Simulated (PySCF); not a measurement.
NMR shielding calculation of C$_{3}$H$_{5}$F$_{2}$PSi

The run: NMR shielding calculation of C$_{3}$H$_{5}$F$_{2}$PSi, SMILES FC1=C([Si@H](F)P)C1. Method and program: GIAO PBE/pcSseg-1 NMR shielding, non-relativistic, gas phase (PySCF 2.14.0).

The geometry comes from this level: GFN2-xTB, coordinate held. Figures and captions count atoms from 1; the log counts them from 0 in places.

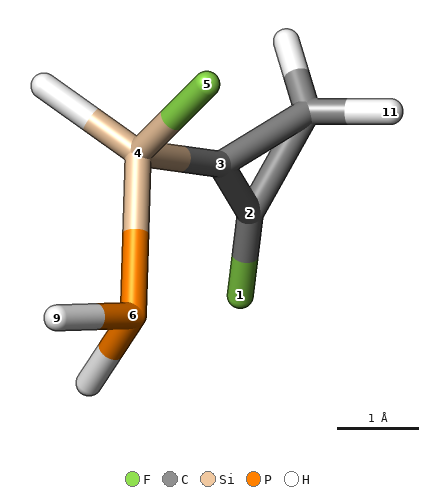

Fig. 1: The structure as given in the input (stick view, seen at a tilt; atoms are numbered from 1 in the order of the input).

### Summary

| quantity | value |
| --- | --- |
| outcome | converged |
| total energy | −947.125204 hartree |
| HOMO | −6.15 eV |
| LUMO | −1.64 eV |
| dipole moment | 1.70 D |
| isotropic shielding, F | 273.1 to 363.5 ppm |
| isotropic shielding, C | 6.6 to 155.3 ppm |
| isotropic shielding, Si | 330.0 ppm |
| isotropic shielding, P | 559.0 ppm |
| isotropic shielding, H | 25.1 to 29.7 ppm |
| hardware | 1 CPU thread, shared host |
| wall time | 21 s |
| peak memory | 0.55 GiB |

### Input file
```
{"job": {"kind": "nmr", "xc": "PBE", "basis": "pcSseg-1", "every": 1, "pop": false}, "charge": 0, "multiplicity": 1}
F     -1.912971    -1.695069    -1.278898
C     -1.580048    -0.580595    -0.661836
C     -0.706756     0.104329     0.015494
Si     0.947869     0.309394     0.828535
F      1.290539     1.881397     0.808028
P      2.422323    -0.572529    -0.561650
C     -2.078143     0.751089    -0.278354
H      0.875660     0.007824     2.254384
H      3.635615    -0.689294     0.081803
H      2.074253    -1.891706    -0.746877
H     -2.138147     1.541795    -1.016268
H     -2.798261     0.848660     0.525930
```

The first line tells a small driver script what to run in PySCF; the rest is the geometry in Å.

Command:
```bash
OMP_NUM_THREADS=1 python <driver script> task.json out
```

### Output
```
coarse grid: 11784 points
cycle   1  E = -946.9455139944  dE =  8.852e-01  |g| = 7.589e-01  |ddm| = 3.325e+00
cycle   2  E = -946.6063263268  dE =  3.392e-01  |g| = 1.550e+00  |ddm| = 2.202e+00
cycle   3  E = -947.0381800208  dE = -4.319e-01  |g| = 2.648e-01  |ddm| = 1.705e+00
cycle   4  E = -947.0519356157  dE = -1.376e-02  |g| = 1.071e-01  |ddm| = 3.565e-01
cycle   5  E = -947.0539353457  dE = -2.000e-03  |g| = 5.682e-02  |ddm| = 1.300e-01
cycle   6  E = -947.0546303806  dE = -6.950e-04  |g| = 7.769e-03  |ddm| = 5.086e-02
cycle   7  E = -947.0546435456  dE = -1.317e-05  |g| = 3.561e-03  |ddm| = 1.213e-02
cycle   8  E = -947.0546457364  dE = -2.191e-06  |g| = 9.982e-04  |ddm| = 3.943e-03
final grid: 107544 points
cycle   9  E = -947.1251757294  dE = -2.598e-05  |g| = 1.099e-02  |ddm| = 3.283e-02
cycle  10  E = -947.1251060645  dE =  6.966e-05  |g| = 2.157e-02  |ddm| = 2.929e-02
cycle  11  E = -947.1252022396  dE = -9.618e-05  |g| = 2.898e-03  |ddm| = 1.953e-02
cycle  12  E = -947.1252036838  dE = -1.444e-06  |g| = 8.761e-04  |ddm| = 3.295e-03
cycle  13  E = -947.1252038457  dE = -1.619e-07  |g| = 3.813e-04  |ddm| = 1.020e-03
cycle  14  E = -947.1252038825  dE = -3.685e-08  |g| = 3.011e-05  |ddm| = 3.436e-04
cycle  15  E = -947.1252038827  dE = -2.115e-10  |g| = 1.048e-05  |ddm| = 5.661e-05
```

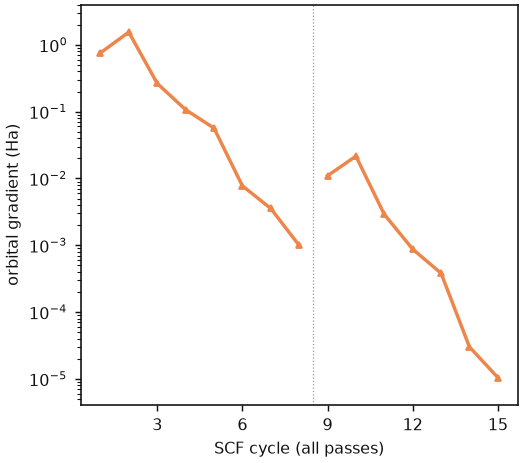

Fig. 2: Convergence of the self-consistent field: orbital gradient against the SCF cycle. The dotted line marks the change from a coarse to the final integration grid. The first 8 cycles use a coarse grid, the final grid takes over at cycle 9, and the field converges after 15 cycles in all.

```
converged SCF energy = -947.1252038827

GIAO shielding tensors (ppm)
atom      isotropic    diamagn.    paramagn.     s11        s22        s33       span
  0 F      273.127     472.673    -199.546    111.889    215.011    492.481    380.592
  1 C        6.597     255.273    -248.676   -129.442     45.091    104.141    233.583
  2 C      102.788     259.730    -156.942      9.911    137.486    160.968    151.056
  3 Si     329.957     879.250    -549.293    262.462    315.167    412.241    149.779
  4 F      363.461     467.661    -104.199    341.716    367.832    380.836     39.120
  5 P      559.036     969.024    -409.988    495.640    584.232    597.237    101.597
  6 C      155.253     252.466     -97.213    117.091    149.952    198.716     81.625
  7 H       25.101      28.449      -3.349     22.041     23.280     29.982      7.941
  8 H       29.493      29.335       0.159     24.189     26.248     38.044     13.855
  9 H       29.658      31.392      -1.735     24.293     27.620     37.060     12.767
 10 H       29.397      30.067      -0.670     24.627     27.560     36.004     11.377
 11 H       29.532      29.562      -0.030     24.732     27.304     36.560     11.828
```

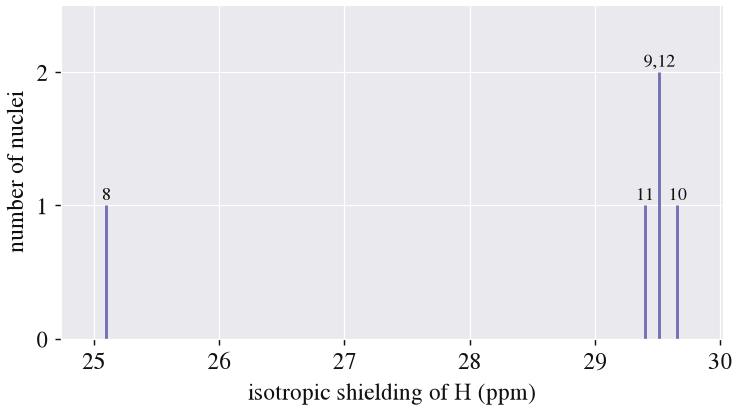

Fig. 3: Isotropic shieldings of the hydrogen nuclei in this fixed geometry, labelled by atom number; shielding grows to the right, so chemical shift grows to the left. The least shielded is H8 (25.1 ppm), the most shielded H10 (29.7 ppm).

Hardware: one thread of Arm Neoverse V1. The machine was shared with other jobs.
